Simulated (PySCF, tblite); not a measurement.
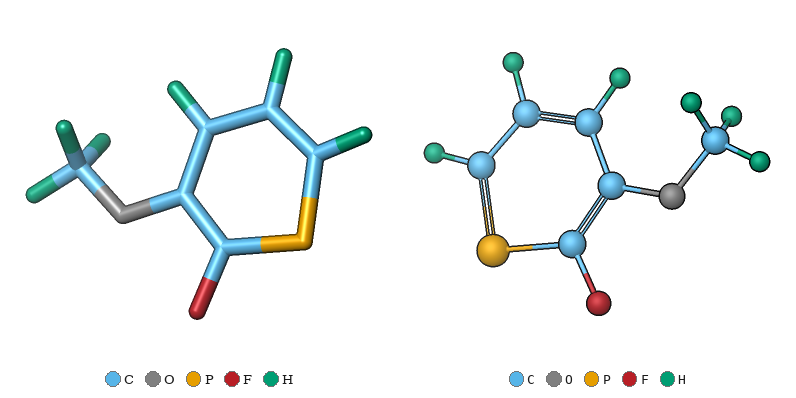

The same structure drawn twice, from different directions.

Computed geometry: GFN2-xTB optimisation. A GFN2-xTB frequency run at this geometry shows a minimum.

Describe the molecule.

It has 15 atoms: 6 carbon, 6 hydrogen, 1 fluorine, 1 oxygen and 1 phosphorus (C6H6FOP). Its SMILES string is `COc1cccpc1F`. Independent rings (smallest set): 1 of 6 members, 1 of them aromatic. Among its groups: ether, C–F bond. This geometry has Cs symmetry. Coordination: 1 C tetrahedral; 1 O bent; 5 C trigonal planar; 1 P bent.

The parts below concern this one geometry. Atoms keep their numbers from picture to picture.

Electronic properties

A GFN2-xTB frequency run at this geometry shows a minimum. Properties computed with PBE0/pcSseg-1, gas phase (PySCF 2.14.0).

Question: Give the dipole moment at this level.

Answer: 4.03 D.

Question: Estimate the LUMO energy (Kohn–Sham orbital).

Answer: −1.56 eV.

Question: What is the HOMO energy (Kohn–Sham orbital)?

Answer: −6.96 eV.

NMR shielding

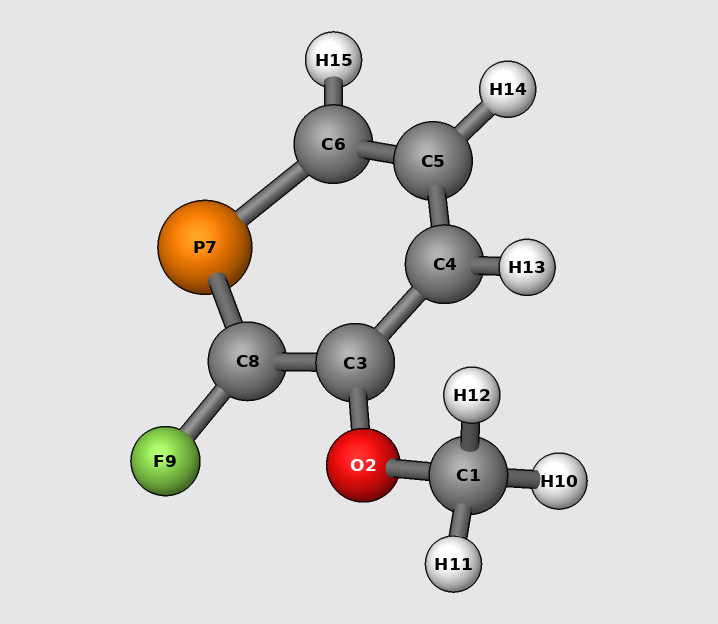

A GFN2-xTB frequency run at this geometry shows a minimum. Level of theory: GIAO PBE0/pcSseg-1 NMR shielding, non-relativistic, gas phase (PySCF 2.14.0). Principal shieldings σ11 ≤ σ22 ≤ σ33, span Ω = σ33 − σ11, skew κ = 3(σiso − σ22)/Ω.

Give the shielding tensors of the F atoms.

```json
{"atom": "F9", "σ11": "185.2", "σ22": "224.9", "σ33": "428.5", "σiso": "279.5", "Ω": "243.3", "κ": "0.67"}
```

Shieldings and span in ppm.

Ring current

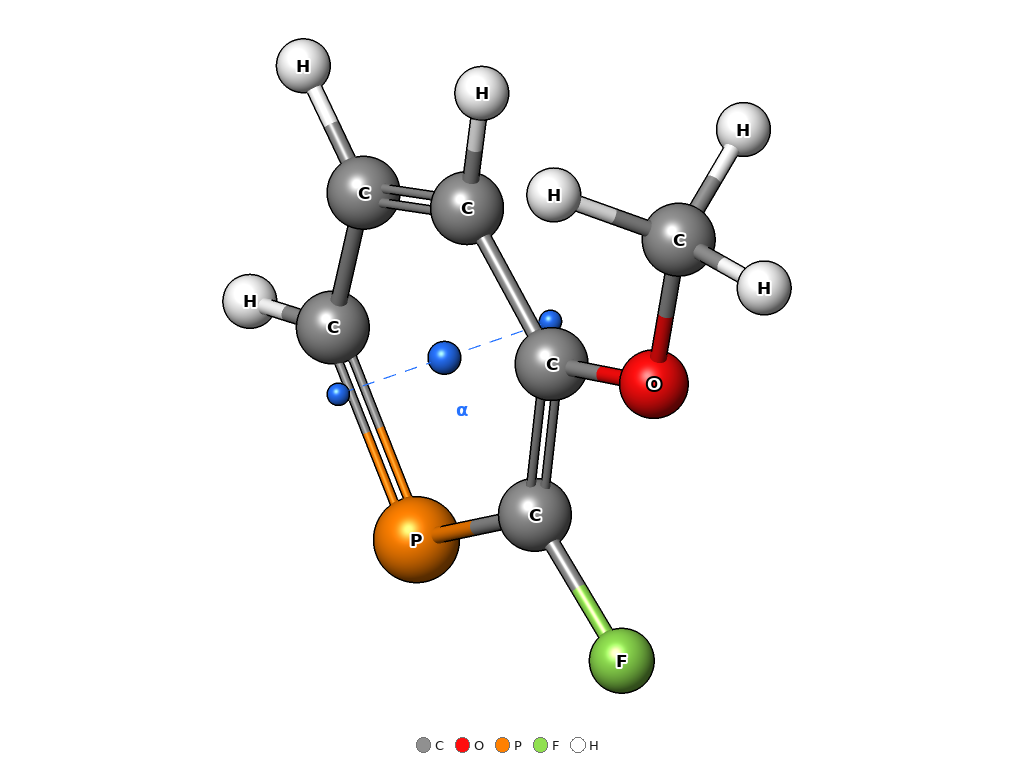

The small points mark where nucleus-independent chemical shifts (NICS) were computed: at the centre of each lettered ring and 1 Å above and below it. A GFN2-xTB frequency run at this geometry shows a minimum. Level of theory: GIAO PBE0/pcSseg-1 NMR shielding, non-relativistic, gas phase (PySCF 2.14.0).

Give NICS(0), NICS(1) and the out-of-plane component NICS(1)zz for each ring (means of the two sides).

| ring | members | NICS(0) | NICS(1) | NICS(1)zz |
| --- | --- | --- | --- | --- |
| α | C5P | −9.6 | −10.7 | −25.1 |

Values in ppm.

Question: What do the values say about the ring currents?

Answer: Ring α: diatropic, as in an aromatic ring. NICS is one index among several.

Charges

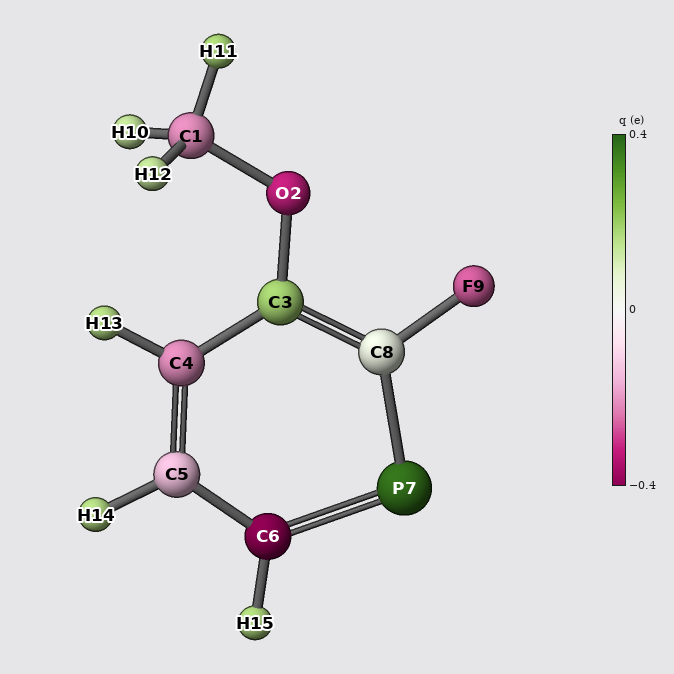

Atoms are coloured by their IAO charges. A GFN2-xTB frequency run at this geometry shows a minimum. Method: PBE0/pcSseg-1, gas phase (PySCF 2.14.0).

Give the IAO charges atom by atom.

```csv
atom,value (e)
C1,−0.21
O2,−0.31
C3,0.18
C4,−0.21
C5,−0.13
C6,−0.40
P7,0.37
C8,0.04
F9,−0.26
H10,0.14
H11,0.17
H12,0.14
H13,0.16
H14,0.16
H15,0.17
```

The geometry is semi-empirical. Around P such bond lengths and angles can be off by a tenth of an ångström or more and by several degrees, and values that hang on the shape move with them.

Cost: one of the runs behind this, the PBE0/pcSseg-1 NMR shielding run (15 atoms in its input), took 89 s on one thread (processor not recorded).
